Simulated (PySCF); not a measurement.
## C₃H₃F₃O: excited-state calculation

System: C₃H₃F₃O, SMILES OCC(F)=C(F)F.
Method: TDA X3LYP/def2-SVPD, vertical, gas phase, core orbitals frozen in the response (PySCF 2.14.0).

The geometry comes from this level: GFN2-xTB. It belongs to a series of runs on one base structure; here: X3LYP/def2-SVPD; 3 states, TDA; level_shift 0.3.

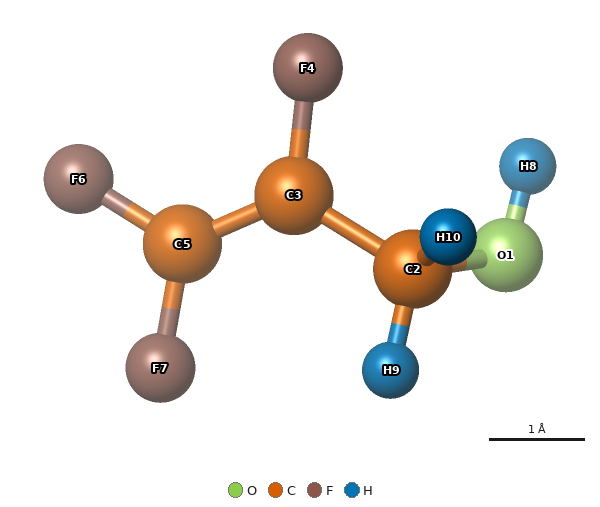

*The structure (ball-and-stick view, seen at a tilt; atoms are numbered from 1 in the order of the input).*

Bond lengths as drawn: C–C 1.33 to 1.51 Å, C–F 1.32 to 1.35 Å, C–H 1.09 to 1.10 Å, C–O 1.40 Å and H–O 0.97 Å.

Input file
```
{"job": {"kind": "uv", "xc": "X3LYP", "basis": "def2-SVPD", "nstates": 3, "ntriplets": 0, "tda": true, "scf": {"level_shift": 0.3}}, "charge": 0, "multiplicity": 1}
O     -1.591904    -0.868313     0.701758
C     -0.961033    -0.122371    -0.303182
C      0.372838     0.415167     0.144389
F      0.302725     1.360365     1.106163
C      1.563920     0.017521    -0.281864
F      2.733355     0.483006     0.122861
F      1.723056    -0.899568    -1.224465
H     -1.729797    -0.309800     1.477199
H     -0.816869    -0.797665    -1.148131
H     -1.587408     0.726313    -0.617257
```

The first line tells a small driver script what to run in PySCF; the rest is the geometry in Å.

Hardware: 1 CPU thread, shared host.

Launch command:
```bash
OMP_NUM_THREADS=1 python <driver script> task.json out
```

Log
```
final grid: 95760 points
cycle   1  E = -490.1033084092  dE =  1.170e+00  |g| = 1.042e+00  |ddm| = 4.025e+00
cycle   2  E = -490.1526221037  dE = -4.931e-02  |g| = 1.028e+00  |ddm| = 1.956e+00
cycle   3  E = -490.3119101299  dE = -1.593e-01  |g| = 2.265e-01  |ddm| = 6.726e-01
cycle   4  E = -490.3218631064  dE = -9.953e-03  |g| = 5.016e-02  |ddm| = 2.808e-01
cycle   5  E = -490.3223655747  dE = -5.025e-04  |g| = 1.141e-02  |ddm| = 8.790e-02
cycle   6  E = -490.3223995021  dE = -3.393e-05  |g| = 4.364e-03  |ddm| = 3.084e-02
cycle   7  E = -490.3224044224  dE = -4.920e-06  |g| = 1.640e-03  |ddm| = 1.308e-02
cycle   8  E = -490.3224053342  dE = -9.118e-07  |g| = 4.513e-04  |ddm| = 5.884e-03
cycle   9  E = -490.3224054758  dE = -1.416e-07  |g| = 1.941e-04  |ddm| = 2.651e-03
cycle  10  E = -490.3224055069  dE = -3.108e-08  |g| = 9.662e-05  |ddm| = 1.263e-03
cycle  11  E = -490.3224055141  dE = -7.248e-09  |g| = 5.448e-05  |ddm| = 5.996e-04
cycle  12  E = -490.3224055161  dE = -1.988e-09  |g| = 2.058e-05  |ddm| = 3.072e-04
cycle  13  E = -490.3224055165  dE = -4.527e-10  |g| = 9.704e-06  |ddm| = 1.497e-04
level shift removed, Fock matrix diagonalised once more
converged SCF energy = -490.3224055165

Static polarisability (au): isotropic 45.857, principal 36.122 42.907 58.541

Singlet excitations
state   eV       nm        f      main configurations
  1   6.4340    192.7   0.02805   H->L+1 0.52, H->L 0.42
  2   6.9427    178.6   0.02156   H-1->L 0.81, H->L+2 0.09
  3   7.0130    176.8   0.01443   H->L+2 0.55, H->L+1 0.17, H-1->L 0.15
```

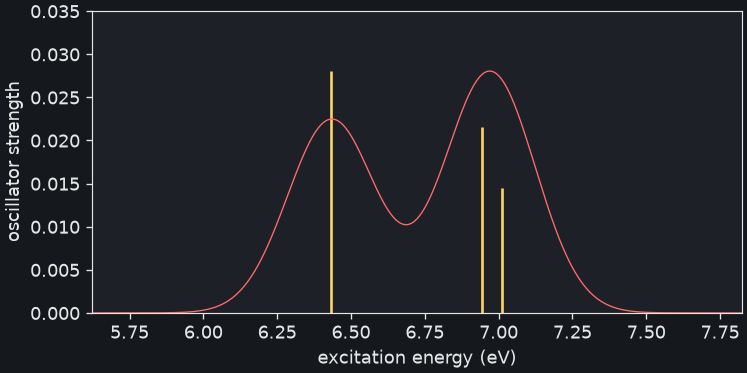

*Computed excitations as sticks (degenerate states added up, dark ones marked on the axis), with a Gaussian envelope of 0.35 eV full width at half maximum, scaled to the tallest.*

Of the 3 states the lowest lies at 6.43 eV (f = 0.028); the strongest line is at 6.43 eV, or 193 nm (f = 0.028).

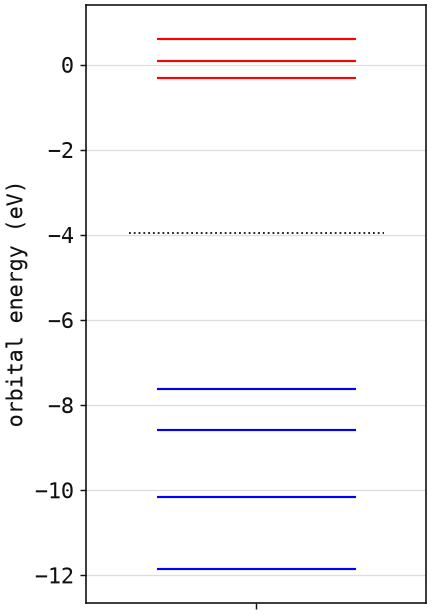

*Orbital energies near the frontier; the dotted line parts filled from empty levels, and levels within 0.02 eV of each other stand side by side.*

Highest filled −7.62 eV, lowest empty −0.32 eV, 7.30 eV apart.

Key numbers

| quantity | value |
| --- | --- |
| outcome | converged |
| total energy | −490.322406 hartree |
| HOMO | −7.62 eV |
| LUMO | −0.32 eV |
| dipole moment | 1.37 D |
| mean polarisability | 45.86 a.u. |
| lowest excitation | 6.43 eV |
| wall time | 16 s |
| peak memory | 0.66 GiB |

Settings chosen away from the usual ones: X3LYP/def2-SVPD; 3 states, TDA; level_shift 0.3.

Hardware: one thread of Arm Neoverse V2. The machine was shared with other jobs.
